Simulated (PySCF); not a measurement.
Si₂PNH₈: NMR shielding calculation

Si₂PNH₈, SMILES [SiH3]N[SiH2]P, computed with GIAO CAM-B3LYP/pcSseg-1 NMR shielding, non-relativistic, gas phase (PySCF 2.14.0).

The geometry comes from this level: GFN2-xTB. Figures and captions count atoms from 1; the log counts them from 0 in places.

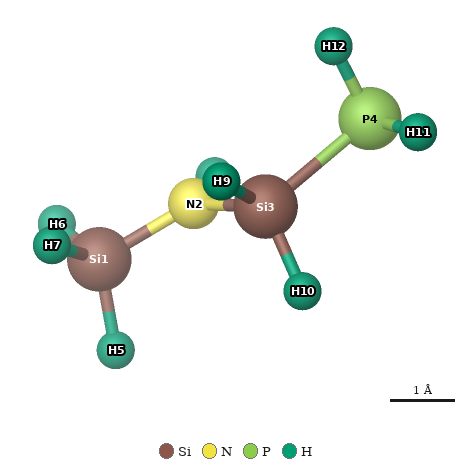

Fig. 1: The input geometry (ball-and-stick view, seen at a tilt; atoms are numbered from 1 in the order of the input).

### Input file
```
{"job": {"kind": "nmr", "xc": "CAM-B3LYP", "basis": "pcSseg-1", "pop": false}, "charge": 0, "multiplicity": 1}
Si    -2.215594     0.197295     0.262099
N     -0.531811     0.530165     0.010852
Si     0.745856    -0.604779    -0.223622
P      2.580799     0.647100    -0.512550
H     -2.821613    -0.355558    -0.952374
H     -2.817684     1.481896     0.613760
H     -2.299282    -0.779542     1.344496
H     -0.309491     1.486363    -0.216706
H      0.790095    -1.489862     0.945250
H      0.560969    -1.422501    -1.430715
H      3.421789    -0.432120    -0.695835
H      2.897165     0.740858     0.829319
```

The first line tells a small driver script what to run in PySCF; the rest is the geometry in Å.

Command:
```bash
OMP_NUM_THREADS=1 python <driver script> task.json out
```

### Output
```
coarse grid: 10896 points
cycle   1  E = -979.8231739008  dE =  6.373e-02  |g| = 4.467e-01  |ddm| = 3.015e+00
cycle   2  E = -979.8147017302  dE =  8.472e-03  |g| = 5.111e-01  |ddm| = 7.281e-01
cycle   3  E = -979.8679961050  dE = -5.329e-02  |g| = 4.394e-02  |ddm| = 4.049e-01
cycle   4  E = -979.8684697347  dE = -4.736e-04  |g| = 1.490e-02  |ddm| = 6.887e-02
cycle   5  E = -979.8685232207  dE = -5.349e-05  |g| = 2.650e-03  |ddm| = 2.068e-02
cycle   6  E = -979.8685249308  dE = -1.710e-06  |g| = 4.930e-04  |ddm| = 4.615e-03
final grid: 89752 points
cycle   7  E = -979.8864718700  dE = -4.753e-06  |g| = 2.400e-03  |ddm| = 6.329e-03
cycle   8  E = -979.8864716090  dE =  2.610e-07  |g| = 2.637e-03  |ddm| = 4.396e-03
cycle   9  E = -979.8864729616  dE = -1.353e-06  |g| = 3.014e-04  |ddm| = 2.026e-03
cycle  10  E = -979.8864729775  dE = -1.588e-08  |g| = 3.336e-05  |ddm| = 2.909e-04
cycle  11  E = -979.8864729780  dE = -4.288e-10  |g| = 1.075e-05  |ddm| = 8.215e-05
```

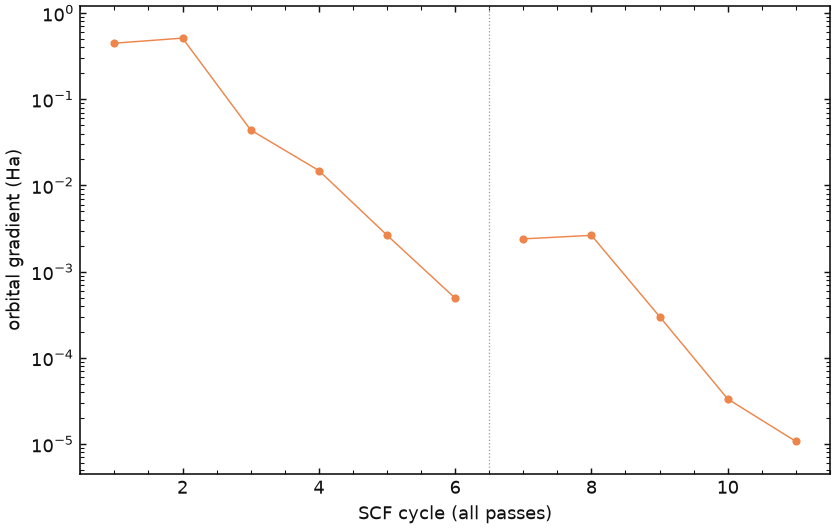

Fig. 2: Convergence of the self-consistent field: orbital gradient against the SCF cycle. The dotted line marks the change from a coarse to the final integration grid. The first 6 cycles use a coarse grid, the final grid takes over at cycle 7, and the field converges after 11 cycles in all.

```
converged SCF energy = -979.8864729780

GIAO shielding tensors (ppm)
atom      isotropic    diamagn.    paramagn.     s11        s22        s33       span
  0 Si     399.418     879.037    -479.619    353.779    382.458    462.017    108.237
  1 N      267.312     325.572     -58.260    235.014    273.758    293.163     58.149
  2 Si     376.808     880.418    -503.610    338.645    350.926    440.852    102.207
  3 P      604.951     967.660    -362.709    540.902    606.998    666.953    126.051
  4 H       27.115      29.000      -1.885     23.345     25.380     32.621      9.276
  5 H       27.167      28.844      -1.677     23.543     25.484     32.473      8.929
  6 H       27.174      29.490      -2.316     23.650     25.754     32.119      8.469
  7 H       32.307      33.966      -1.659     22.441     31.479     43.000     20.559
  8 H       26.552      30.611      -4.059     22.893     25.398     31.365      8.472
  9 H       26.866      30.153      -3.287     22.954     25.561     32.082      9.128
 10 H       30.901      29.836       1.066     25.839     27.164     39.701     13.863
 11 H       30.557      30.833      -0.276     25.456     27.676     38.540     13.084
```

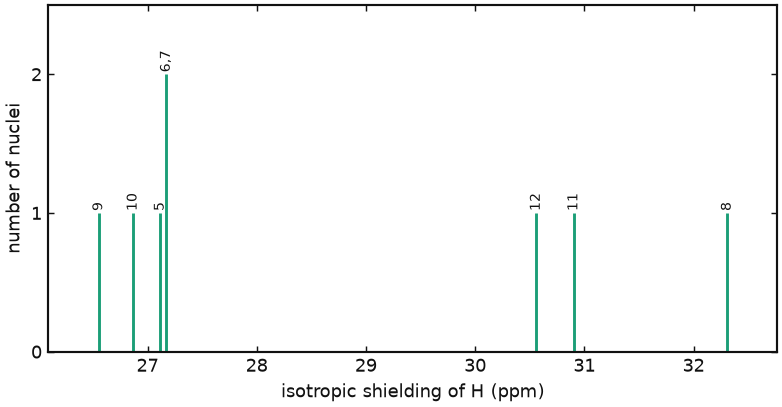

Fig. 3: Isotropic shieldings of the hydrogen nuclei in this fixed geometry, labelled by atom number; shielding grows to the right, so chemical shift grows to the left. The least shielded is H9 (26.6 ppm), the most shielded H8 (32.3 ppm).

### Summary

| quantity | value |
| --- | --- |
| outcome | converged |
| total energy | −979.886473 hartree |
| HOMO | −8.74 eV |
| LUMO | 0.94 eV |
| dipole moment | 0.41 D |
| isotropic shielding, Si | 376.8 to 399.4 ppm |
| isotropic shielding, N | 267.3 ppm |
| isotropic shielding, P | 605.0 ppm |
| isotropic shielding, H | 26.6 to 32.3 ppm |
| hardware | 1 CPU thread, shared host |
| wall time | 12 s |
| peak memory | 0.67 GiB |

Hardware used: one thread of Arm Neoverse V1. The machine was shared with other jobs.
